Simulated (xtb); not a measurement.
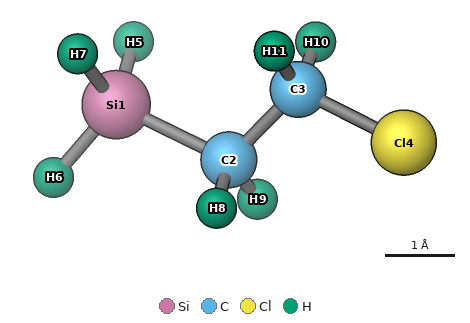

Figure 1. The structure as given in the input (ball-and-stick view, seen at a tilt; atoms are numbered from 1 in the order of the input). Bond lengths as drawn: C–C 1.51 Å, C–Cl 1.80 Å, C–H 1.09 Å, C–Si 1.91 Å and H–Si 1.46 Å.

# C2H7ClSi: frequency calculation (part 1 of 2)

The run: frequency calculation of C2H7ClSi, SMILES [SiH3]CCCl. Method and program: GFN2-xTB (xtb 6.7.1).

The geometry was optimised with GFN2-xTB.

### The input (geom.xyz)
```
11
C2H7ClSi
Si     0.04718300     1.55196100     0.04074700
C     -0.58927800    -0.23622000     0.22654300
C      0.43626500    -1.24940200    -0.22179500
Cl    -0.18179900    -2.92526200    -0.04271100
H      0.36396500     1.80482900    -1.36555500
H     -1.00446000     2.45913000     0.49612900
H      1.25219000     1.72006500     0.85417900
H     -0.85377300    -0.42920400     1.26730700
H     -1.50195400    -0.36674400    -0.35690100
H      0.68701700    -1.13166700    -1.27551500
H      1.34464500    -1.19749700     0.37756300
```

### File xtb.inp
```
$symmetry
   desy=0.3
$end
```

Command:
```bash
xtb geom.xyz --hess -I xtb.inp --gfn 2 --parallel 1 | tee geom.out
```

### The program's output
```
* xtb version 6.7.1
   ID    Z sym.   atoms
    1   14 Si     1
    2    6 C      2, 3
    3   17 Cl     4
    4    1 H      5-11

           -------------------------------------------------
          |                Calculation Setup                |
           -------------------------------------------------

          program call               : xtb geom.xyz --hess -I xtb.inp --gfn 2 --parallel 1
          coordinate file            : geom.xyz
          omp threads                :                     1

           -------------------------------------------------
          |                 G F N 2 - x T B                 |
           -------------------------------------------------

      * Hamiltonian:
        H0-scaling (s, p, d)           1.850000    2.230000    2.230000
        zeta-weighting                 0.500000
      * Dispersion:
        s8                             2.700000
        a1                             0.520000
        a2                             5.000000
        s9                             5.000000
      * Repulsion:
        kExp                           1.500000    1.000000
        rExp                           1.000000
      * Coulomb:
        alpha                          2.000000
        third order                    shell-resolved
        anisotropic                    true
        a3                             3.000000
        a5                             4.000000
        cn-shift                       1.200000
        cn-exp                         4.000000
        max-rad                        5.000000

          ...................................................
          :                      SETUP                      :
          :.................................................:
          :  # basis functions                  35          :
          :  # atomic orbitals                  33          :
          :  # shells                           17          :
          :  # electrons                        26          :
          :  max. iterations                   250          :
          :  Hamiltonian                  GFN2-xTB          :
          :  restarted?                      false          :
          :  GBSA solvation                  false          :
          :  PC potential                    false          :
          :  electronic temp.          300.0000000     K    :
          :  accuracy                    1.0000000          :
          :  -> integral cutoff          0.2500000E+02      :
          :  -> integral neglect         0.1000000E-07      :
          :  -> SCF convergence          0.1000000E-05 Eh   :
          :  -> wf. convergence          0.1000000E-03 e    :
          :  Broyden damping             0.4000000          :
          :  net charge                          0          :
          :  unpaired electrons                  0          :
          ...................................................

 iter      E             dE          RMSdq      gap      omega  full diag
   1    -14.1499161 -0.141499E+02  0.579E+00    6.59       0.0  T
   2    -14.2471473 -0.972313E-01  0.286E+00    5.36       1.0  T
   3    -14.2486645 -0.151718E-02  0.195E+00    5.67       1.0  T
   4    -14.2497176 -0.105311E-02  0.686E-01    5.70       1.0  T
   5    -14.2497256 -0.793587E-05  0.528E-01    5.77       1.0  T
   6    -14.2499176 -0.191990E-03  0.108E-01    5.68       1.0  T
   7    -14.2499368 -0.192540E-04  0.738E-02    5.68       1.0  T
   8    -14.2499442 -0.739544E-05  0.250E-02    5.68       1.2  T
   9    -14.2499472 -0.299443E-05  0.108E-02    5.68       2.8  T
  10    -14.2499477 -0.514870E-06  0.614E-03    5.68       4.9  T
  11    -14.2499478 -0.554341E-07  0.112E-03    5.68      27.0  T
  12    -14.2499478  0.100070E-08  0.886E-04    5.68      34.0  T
  13    -14.2499478 -0.211861E-08  0.170E-04    5.68     177.0  T

   *** convergence criteria satisfied after 13 iterations ***

         #    Occupation            Energy/Eh            Energy/eV
      -------------------------------------------------------------
         1        2.0000           -1.0451699             -28.4405
       ...           ...                  ...                  ...
         7        2.0000           -0.4914467             -13.3729
         8        2.0000           -0.4642947             -12.6341
         9        2.0000           -0.4415988             -12.0165
        10        2.0000           -0.4401123             -11.9761
        11        2.0000           -0.4207090             -11.4481
        12        2.0000           -0.4071549             -11.0792
        13        2.0000           -0.4047437             -11.0136 (HOMO)
        14                         -0.1960501              -5.3348 (LUMO)
        15                         -0.1907827              -5.1915
        16                         -0.1885036              -5.1294
        17                         -0.1496309              -4.0717
        18                         -0.0938149              -2.5528
       ...                                ...                  ...
        33                          0.6865686              18.6825
      -------------------------------------------------------------
                  HL-Gap            0.2086936 Eh            5.6788 eV
             Fermi-level           -0.3003969 Eh           -8.1742 eV

 SCC (total)                   0 d,  0 h,  0 min,  0.006 sec
 SCC setup                      ...        0 min,  0.000 sec (  1.265%)
 Dispersion                     ...        0 min,  0.000 sec (  0.646%)
 classical contributions        ...        0 min,  0.000 sec (  0.282%)
 integral evaluation            ...        0 min,  0.001 sec ( 14.760%)
 iterations                     ...        0 min,  0.003 sec ( 54.207%)
 molecular gradient             ...        0 min,  0.002 sec ( 27.576%)
 printout                       ...        0 min,  0.000 sec (  1.101%)

         :::::::::::::::::::::::::::::::::::::::::::::::::::::
         ::                     SUMMARY                     ::
         :::::::::::::::::::::::::::::::::::::::::::::::::::::
         :: total energy             -14.124855936092 Eh    ::
         :: gradient norm              0.000030856294 Eh/a0 ::
         :: HOMO-LUMO gap              5.678841714621 eV    ::
         ::.................................................::
         :: SCC energy               -14.249944372190 Eh    ::
         :: -> isotropic ES            0.018712134337 Eh    ::
         :: -> anisotropic ES          0.002967469861 Eh    ::
         :: -> anisotropic XC          0.006077117291 Eh    ::
         :: -> dispersion             -0.006431544787 Eh    ::
         :: repulsion energy           0.125088436098 Eh    ::
         :: add. restraining           0.000000000000 Eh    ::
         :: total charge              -0.000000000000 e     ::
         :::::::::::::::::::::::::::::::::::::::::::::::::::::

           -------------------------------------------------
          |                Numerical Hessian                |
           -------------------------------------------------
step length          :   0.00500
SCC accuracy         :   0.30000
Hessian scale factor :   1.00000
frozen atoms in %    :   0.00000    0
RMS gradient         :   0.00003
estimated CPU  time      0.00 min

writing file <hessian>.

 projected vibrational frequencies (cm⁻¹)
eigval :       -0.00    -0.00    -0.00     0.00     0.00     0.00
eigval :       89.34   118.07   180.00   271.70   514.13   536.43
eigval :      699.21   733.45   757.79   777.28   784.41   791.73
eigval :      895.80  1074.77  1105.16  1211.60  1251.65  1276.19
eigval :     1448.33  1480.59  2268.39  2271.96  2286.68  2974.12
eigval :     2985.04  2987.45  2994.62
           -------------------------------------------------
          |                Property Printout                |
           -------------------------------------------------

    * Orbital Energies and Occupations

         #    Occupation            Energy/Eh            Energy/eV
      -------------------------------------------------------------
         1        2.0000           -1.0451699             -28.4405
         2        2.0000           -0.7379324             -20.0802
         3        2.0000           -0.6242296             -16.9862
         4        2.0000           -0.5761069             -15.6767
         5        2.0000           -0.5308518             -14.4452
         6        2.0000           -0.5028052             -13.6820
         7        2.0000           -0.4914468             -13.3729
         8        2.0000           -0.4642949             -12.6341
         9        2.0000           -0.4415989             -12.0165
        10        2.0000           -0.4401121             -11.9761
        11        2.0000           -0.4207090             -11.4481
        12        2.0000           -0.4071549             -11.0792
        13        2.0000           -0.4047438             -11.0136 (HOMO)
        14                         -0.1960499              -5.3348 (LUMO)
        15                         -0.1907824              -5.1915
        16                         -0.1885034              -5.1294
        17                         -0.1496310              -4.0717
        18                         -0.0938153              -2.5528
        19                         -0.0923792              -2.5138
        20                          0.0266971               0.7265
        21                          0.0297532               0.8096
        22                          0.0339932               0.9250
        23                          0.0340829               0.9274
        24                          0.1103450               3.0026
       ...                                ...                  ...
        33                          0.6865685              18.6825
      -------------------------------------------------------------
                  HL-Gap            0.2086939 Eh            5.6789 eV
             Fermi-level           -0.3003968 Eh           -8.1742 eV

     #   Z          covCN         q      C6AA      α(0)
     1  14 Si       3.648     0.444    98.911    19.069
     2   6 C        3.725    -0.162    23.766     6.961
     3   6 C        3.731     0.036    20.065     6.394
     4  17 Cl       0.913    -0.225   106.253    15.770
     5   1 H        0.918    -0.087     5.141     3.546
     6   1 H        0.919    -0.086     5.092     3.529
     7   1 H        0.918    -0.087     5.141     3.546
     8   1 H        0.924     0.036     2.501     2.473
     9   1 H        0.924     0.036     2.500     2.473
    10   1 H        0.925     0.048     2.348     2.396
    11   1 H        0.925     0.048     2.348     2.396
```

The xtb run behind this (11 atoms in its input) took 0.31 s (wall time) on one thread of Intel Xeon Platinum 8488C (Sapphire Rapids). The host was shared, so the time is rough.
